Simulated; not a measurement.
**Si2H7Cl: geometry relaxation (part 1 of 2)**

Si2H7Cl, computed with RKS B3LYP-D4/def2-SVP.

It belongs to a series of runs on one base structure; here: end point A relaxed. Figures and captions count atoms from 1; the log counts them from 0 in places.

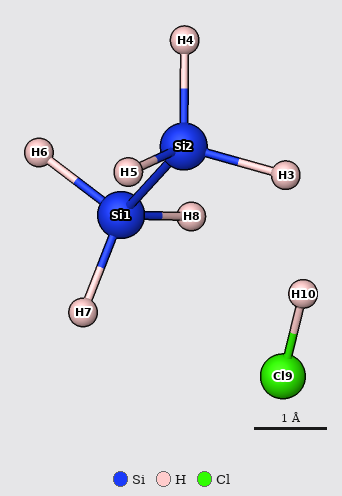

The input geometry (ball-and-stick view, seen at a tilt; atoms are numbered from 1 in the order of the input). Bond lengths as drawn: Cl–H 1.34 Å, H–Si 1.49 to 1.50 Å and Si–Si 2.26 Å.

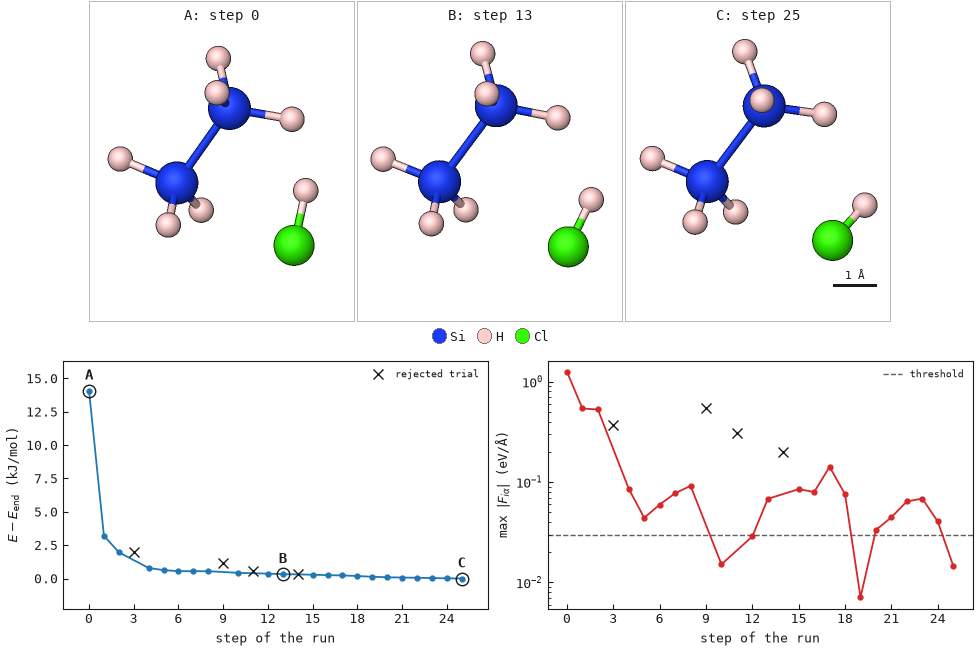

Frames of the relaxation (ball-and-stick view, seen at a tilt) above the curves, on which the letters mark them (the first geometry is step 0 here and step 1 in the log).

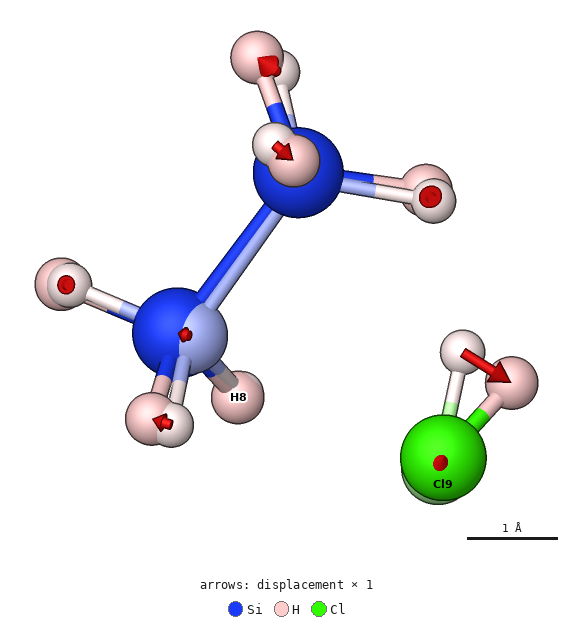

Start (faint) and end (solid) with the displacements as red arrows, at true length (ball-and-stick view, seen at a tilt). The two geometries are laid on each other by the best rigid fit. H10 moves most after the best rigid fit: 0.65 Å. By element the largest moves are H 0.65 Å, Cl 0.44 Å, Si 0.16 Å. Distances before and after: Si1–Si2 2.260 → 2.360 Å, Cl9–H10 1.337 → 1.291 Å, Si1–H6 1.499 → 1.494 Å. Among the angles that change: Si2–Si1–H6 105.8° → 109.1°, Si1–Si2–H3 113.1° → 110.9°. Over 25 geometry steps the energy falls by 14.1 kJ/mol. Largest force component: 1.3 eV/Å at the start, 0.015 eV/Å at the end. The line search rejected the trial steps at points 3, 9, 11, 14 (counted from 0) and went back. (Atoms are counted from 1 in the order of the input.)

The input and output of the run follow.

**Input**
```yaml
crystal:
  periodic: [false, false, false]
  atoms:
    - { symbol: Si, position_ang: [0.181064, -0.026201, 0.128688] }
    - { symbol: Si, position_ang: [0.204139, -0.003752, 2.388269] }
    - { symbol: H, position_ang: [-1.059922, -0.541485, 2.99582] }
    - { symbol: H, position_ang: [1.305639, -0.86993, 2.902436] }
    - { symbol: H, position_ang: [0.390288, 1.377795, 2.923824] }
    - { symbol: H, position_ang: [1.619086, 0.002182, -0.29341] }
    - { symbol: H, position_ang: [-0.488949, 1.173392, -0.438874] }
    - { symbol: H, position_ang: [-0.428757, -1.279991, -0.399732] }
    - { symbol: Cl, position_ang: [-3.056694, 0.294467, 0.873316] }
    - { symbol: H, position_ang: [-2.424494, -0.126477, 1.973063] }
basis:
  gaussian: { orbitals: def2-SVP }
hamiltonian:
  xc: b3lyp
  dispersion: d4
relax:
  f_tol: 0.03
  max_steps: 50
```

Command:
```bash
dft run input.yaml --threads 2 --pin off --max-ram 3072MiB --backend cpu --events-out ev --progress --plain --runs-dir out
```

**The program's output**
```
The last accepted step is kept in [file] (removed where the run ends without a failure and the disk answers)
Engine: dft, x86_64-unknown-linux-gnu
Functional definition: B3LYP
  parameter a0 = 0.2
  parameter ax = 0.72
  parameter ac = 0.81
  exchange = (1 - a0 - ax)*slater_x + ax*b88_x + a0*exact_x
  correlation = (1 - ac)*vwn_rpa_c + ac*lyp_c
910 factors; integrals over basis functions are off by at most 2.0e-4 eV
mean field evaluation 1: about -28383.6428 eV, gradient 1.2e1 eV
mean field evaluation 2: about -28384.0705 eV, gradient 6.9e0 eV
mean field evaluation 4: about -28384.2013 eV, gradient 2.9e-1 eV
mean field evaluation 8: about -28384.2005 eV, gradient 1.5e-2 eV
mean field -28384.20052980 eV, -1043.1001299682 hartree, gradient 2.4e-5 eV, S^2 0.000000; 0 other end points of the search recorded, 0 dependent functions left out
the calculation of the forces begins
reference -28384.20079981 eV, -1043.1001398909 hartree; 26, 26 occupied and 63, 63 virtual orbitals, 910 factors
relax step   1: F+E_penalty+E_count = -28384.54727048 eV  Δ(F+E_penalty+E_count) = +0.000e0 eV  max|allowed force component| = 1.255e0 eV/Å  Δτ_max = 0.0000 Å  (21 SCF iters, accepted)
these checks for a lower state are left out or cut short: starts, cluster_reference, orbital_swaps, neighbouring_geometries, increment
910 factors; integrals over basis functions are off by at most 2.3e-4 eV
mean field evaluation 16: about -28384.3319 eV, gradient 8.2e-2 eV
mean field -28384.33191924 eV, -1043.1049584407 hartree, gradient 8.1e-6 eV, S^2 0.000000; 0 other end points of the search recorded, 0 dependent functions left out
[... from here on the field's lines of each further geometry are left out, up to the last ...]
relax step   2: F+E_penalty+E_count = -28384.66006190 eV  Δ(F+E_penalty+E_count) = -1.128e-1 eV  max|allowed force component| = 5.408e-1 eV/Å  Δτ_max = 0.1946 Å  (24 SCF iters, accepted)
relax step   3: F+E_penalty+E_count = -28384.67293710 eV  Δ(F+E_penalty+E_count) = -1.288e-2 eV  max|allowed force component| = 5.284e-1 eV/Å  Δτ_max = 0.1177 Å  (21 SCF iters, accepted)
relax step   4: F+E_penalty+E_count = -28384.67238145 eV  Δ(F+E_penalty+E_count) = +5.556e-4 eV  max|allowed force component| = 3.718e-1 eV/Å  Δτ_max = 0.1099 Å  (21 SCF iters, rejected (line search))
relax step   5: F+E_penalty+E_count = -28384.68510912 eV  Δ(F+E_penalty+E_count) = -1.217e-2 eV  max|allowed force component| = 8.561e-2 eV/Å  Δτ_max = 0.0538 Å  (21 SCF iters, accepted)
relax step   6: F+E_penalty+E_count = -28384.68679214 eV  Δ(F+E_penalty+E_count) = -1.683e-3 eV  max|allowed force component| = 4.407e-2 eV/Å  Δτ_max = 0.0589 Å  (21 SCF iters, accepted)
relax step   7: F+E_penalty+E_count = -28384.68759402 eV  Δ(F+E_penalty+E_count) = -8.019e-4 eV  max|allowed force component| = 5.965e-2 eV/Å  Δτ_max = 0.0498 Å  (21 SCF iters, accepted)
relax step   8: F+E_penalty+E_count = -28384.68761186 eV  Δ(F+E_penalty+E_count) = -1.784e-5 eV  max|allowed force component| = 7.737e-2 eV/Å  Δτ_max = 0.0053 Å  (19 SCF iters, accepted)
relax step   9: F+E_penalty+E_count = -28384.68764605 eV  Δ(F+E_penalty+E_count) = -3.419e-5 eV  max|allowed force component| = 9.175e-2 eV/Å  Δτ_max = 0.0067 Å  (19 SCF iters, accepted)
relax step  10: F+E_penalty+E_count = -28384.68102812 eV  Δ(F+E_penalty+E_count) = +6.618e-3 eV  max|allowed force component| = 5.474e-1 eV/Å  Δτ_max = 0.1843 Å  (24 SCF iters, rejected (line search))
relax step  11: F+E_penalty+E_count = -28384.68888827 eV  Δ(F+E_penalty+E_count) = -1.242e-3 eV  max|allowed force component| = 1.516e-2 eV/Å  Δτ_max = 0.0574 Å  (21 SCF iters, accepted)
relax step  12: F+E_penalty+E_count = -28384.68753286 eV  Δ(F+E_penalty+E_count) = +1.355e-3 eV  max|allowed force component| = 3.100e-1 eV/Å  Δτ_max = 0.0979 Å  (23 SCF iters, rejected (line search))
relax step  13: F+E_penalty+E_count = -28384.68951893 eV  Δ(F+E_penalty+E_count) = -6.307e-4 eV  max|allowed force component| = 2.876e-2 eV/Å  Δτ_max = 0.0471 Å  (21 SCF iters, accepted)
relax step  14: F+E_penalty+E_count = -28384.68989948 eV  Δ(F+E_penalty+E_count) = -3.805e-4 eV  max|allowed force component| = 6.806e-2 eV/Å  Δτ_max = 0.0487 Å  (21 SCF iters, accepted)
relax step  15: F+E_penalty+E_count = -28384.68969370 eV  Δ(F+E_penalty+E_count) = +2.058e-4 eV  max|allowed force component| = 2.013e-1 eV/Å  Δτ_max = 0.0685 Å  (21 SCF iters, rejected (line search))
relax step  16: F+E_penalty+E_count = -28384.69035043 eV  Δ(F+E_penalty+E_count) = -4.509e-4 eV  max|allowed force component| = 8.502e-2 eV/Å  Δτ_max = 0.0334 Å  (21 SCF iters, accepted)
relax step  17: F+E_penalty+E_count = -28384.69069040 eV  Δ(F+E_penalty+E_count) = -3.400e-4 eV  max|allowed force component| = 7.964e-2 eV/Å  Δτ_max = 0.0365 Å  (21 SCF iters, accepted)
relax step  18: F+E_penalty+E_count = -28384.69092945 eV  Δ(F+E_penalty+E_count) = -2.390e-4 eV  max|allowed force component| = 1.418e-1 eV/Å  Δτ_max = 0.0525 Å  (21 SCF iters, accepted)
relax step  19: F+E_penalty+E_count = -28384.69134542 eV  Δ(F+E_penalty+E_count) = -4.160e-4 eV  max|allowed force component| = 7.566e-2 eV/Å  Δτ_max = 0.0137 Å  (21 SCF iters, accepted)
relax step  20: F+E_penalty+E_count = -28384.69195618 eV  Δ(F+E_penalty+E_count) = -6.108e-4 eV  max|allowed force component| = 7.116e-3 eV/Å  Δτ_max = 0.0491 Å  (21 SCF iters, accepted)
relax step  21: F+E_penalty+E_count = -28384.69233513 eV  Δ(F+E_penalty+E_count) = -3.790e-4 eV  max|allowed force component| = 3.336e-2 eV/Å  Δτ_max = 0.0782 Å  (20 SCF iters, accepted)
relax step  22: F+E_penalty+E_count = -28384.69253514 eV  Δ(F+E_penalty+E_count) = -2.000e-4 eV  max|allowed force component| = 4.457e-2 eV/Å  Δτ_max = 0.0402 Å  (21 SCF iters, accepted)
relax step  23: F+E_penalty+E_count = -28384.69273365 eV  Δ(F+E_penalty+E_count) = -1.985e-4 eV  max|allowed force component| = 6.415e-2 eV/Å  Δτ_max = 0.0448 Å  (21 SCF iters, accepted)
relax step  24: F+E_penalty+E_count = -28384.69294201 eV  Δ(F+E_penalty+E_count) = -2.084e-4 eV  max|allowed force component| = 6.848e-2 eV/Å  Δτ_max = 0.0290 Å  (21 SCF iters, accepted)
relax step  25: F+E_penalty+E_count = -28384.69317293 eV  Δ(F+E_penalty+E_count) = -2.309e-4 eV  max|allowed force component| = 4.052e-2 eV/Å  Δτ_max = 0.0235 Å  (21 SCF iters, accepted)
the calculation of the forces begins
reference -28384.37260115 eV, -1043.1064534735 hartree; 26, 26 occupied and 63, 63 virtual orbitals, 910 factors
relax step  26: F+E_penalty+E_count = -28384.69330484 eV  Δ(F+E_penalty+E_count) = -1.319e-4 eV  max|allowed force component| = 1.472e-2 eV/Å  Δτ_max = 0.0306 Å  (21 SCF iters, accepted)
910 factors; integrals over basis functions are off by at most 2.4e-4 eV
mean field evaluation 160: about -28384.3723 eV, gradient 2.4e-5 eV
mean field -28384.37232260 eV, -1043.1064432371 hartree, gradient 2.6e-5 eV, S^2 0.000000; 1 other end points of the search recorded, 0 dependent functions left out
the calculation of the forces begins
reference -28384.37260115 eV, -1043.1064534735 hartree; 26, 26 occupied and 63, 63 virtual orbitals, 910 factors
Total energy: -28384.69358339 eV, -1043.1182493532 hartree
Atom 0 at     0.328396    -0.071512     0.060470 Å, force     0.005587    -0.006618    -0.001948 eV/Å
Atom 1 at     0.257472    -0.020730     2.418437 Å, force    -0.003885     0.009126    -0.007458 eV/Å
Atom 2 at    -0.882845    -0.836166     2.936138 Å, force    -0.009531    -0.010641     0.004315 eV/Å
Atom 3 at     1.511849    -0.596089     2.988856 Å, force     0.009410    -0.006397    -0.000823 eV/Å
Atom 4 at     0.106109     1.373412     2.924540 Å, force    -0.002075     0.014716     0.005003 eV/Å
Atom 5 at     1.750478    -0.192468    -0.382812 Å, force     0.000170    -0.000394    -0.002402 eV/Å
Atom 6 at    -0.243724     1.172185    -0.526291 Å, force     0.000510     0.001492     0.004490 eV/Å
Atom 7 at    -0.422240    -1.254028    -0.453955 Å, force    -0.002685     0.000072    -0.000868 eV/Å
Atom 8 at    -3.103993     0.679272     1.098486 Å, force     0.002497    -0.006768     0.006504 eV/Å
Atom 9 at    -3.060102    -0.253875     1.989531 Å, force     0.000002     0.005413    -0.006812 eV/Å
Dipole moment:    -0.093408    -0.140901     0.147845 e Å
```

**Trajectory as extended XYZ (Å, eV, eV/Å), 21 of the 26 frames kept, from step=1 to step=26**
```
10
Properties=species:S:1:pos:R:3:forces:R:3 step=1 energy=-28384.54727
Si    0.1811   -0.0262    0.1287    0.2191   0.0080  -1.2551
Si    0.2041   -0.0038    2.3883    0.1297   0.0047   1.2010
H    -1.0599   -0.5415    2.9958   -0.0057   0.0020  -0.0019
H     1.3056   -0.8699    2.9024    0.0180   0.0023   0.0249
H     0.3903    1.3778    2.9238   -0.0105  -0.0124  -0.0077
H     1.6191    0.0022   -0.2934   -0.0237  -0.0162  -0.0051
H    -0.4889    1.1734   -0.4389    0.0350  -0.0124  -0.0126
H    -0.4288   -1.2800   -0.3997   -0.0008   0.0189   0.0122
Cl   -3.0567    0.2945    0.8733    0.2358  -0.3098   0.9053
H    -2.4245   -0.1265    1.9731   -0.5970   0.3149  -0.8611
10
Properties=species:S:1:pos:R:3:forces:R:3 step=2 energy=-28384.66006
Si    0.2335   -0.0257    0.0872    0.0820  -0.0349  -0.2117
Si    0.2393   -0.0067    2.4200   -0.0392   0.0135   0.2834
H    -1.0375   -0.5403    3.0073    0.0196   0.0099  -0.0574
H     1.3364   -0.8745    2.9376    0.0264   0.0110   0.0261
H     0.4080    1.3807    2.9431    0.0291  -0.0097   0.0092
H     1.6693   -0.0058   -0.3288   -0.0136  -0.0092  -0.0435
H    -0.4453    1.1738   -0.4687   -0.0141   0.0032  -0.0118
H    -0.3999   -1.2770   -0.4187    0.0068   0.0216  -0.0183
Cl   -3.2430    0.3020    0.9289    0.3436  -0.2142   0.5408
H    -2.5194   -0.1264    1.9455   -0.4407   0.2087  -0.5168
10
Properties=species:S:1:pos:R:3:forces:R:3 step=3 energy=-28384.67294
Si    0.2589   -0.0260    0.0657    0.0131  -0.0349   0.1839
Si    0.2558   -0.0035    2.4333   -0.1020   0.0020  -0.0913
H    -1.0301   -0.5353    3.0031    0.0515   0.0059  -0.0535
H     1.3506   -0.8705    2.9558    0.0290   0.0116   0.0310
H     0.4192    1.3857    2.9520    0.0362  -0.0063   0.0126
H     1.6914   -0.0102   -0.3552    0.0046  -0.0072  -0.0525
H    -0.4271    1.1722   -0.4841   -0.0049   0.0114  -0.0182
H    -0.3857   -1.2749   -0.4322    0.0157   0.0170  -0.0222
Cl   -3.2664    0.3300    0.9389    0.3083  -0.2474   0.5284
H    -2.6253   -0.1675    1.9761   -0.3515   0.2478  -0.5182
10
Properties=species:S:1:pos:R:3:forces:R:3 step=5 energy=-28384.68511
Si    0.2785   -0.0275    0.0722    0.0287   0.0095   0.0001
Si    0.2660    0.0010    2.4292   -0.0031  -0.0021  -0.0059
H    -1.0319   -0.5250    2.9593   -0.0065  -0.0183   0.0202
H     1.3463   -0.8701    2.9793    0.0064   0.0130  -0.0019
H     0.4355    1.3863    2.9576    0.0129  -0.0061  -0.0088
H     1.7011   -0.0140   -0.3842   -0.0010   0.0003  -0.0025
H    -0.4147    1.1684   -0.4765   -0.0038   0.0175  -0.0016
H    -0.3734   -1.2678   -0.4343   -0.0023  -0.0204   0.0050
Cl   -3.2892    0.3212    0.9600    0.0432  -0.0347   0.0810
H    -2.6768   -0.1725    1.9909   -0.0747   0.0413  -0.0856
```

Time and hardware: the B3LYP-D4/def2-SVP relaxation behind this (10 atoms in its input) took 17 s on 2 threads of AMD EPYC 9R45 (Zen 5), with a peak memory of 0.19 GiB. The host was shared, and the program was a development build.
